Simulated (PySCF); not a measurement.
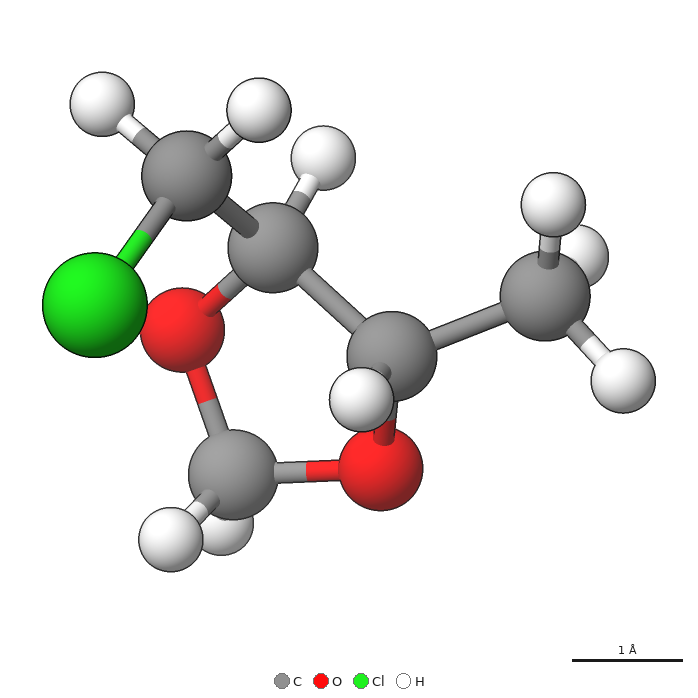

The picture comes from a calculation with PySCF.

Identify the structure.

It has 17 atoms: 5 carbon, 9 hydrogen, 1 chlorine and 2 oxygen (C5H9ClO2). SMILES: `C[C@@H]1OCO[C@H]1CCl`. Independent rings (smallest set): 1 of 5 members. Among its groups: ether, C–Cl bond. This geometry has C1 symmetry. Coordination: 5 C tetrahedral; 2 O bent.

Timing: the PBE0-D3(BJ)/def2-SVP geometry optimisation behind this (17 atoms in its input) took 4 min (wall time) on one thread of Intel Xeon at 2.5 GHz, with a peak memory of 0.68 GiB. The host was shared, so the time is rough.
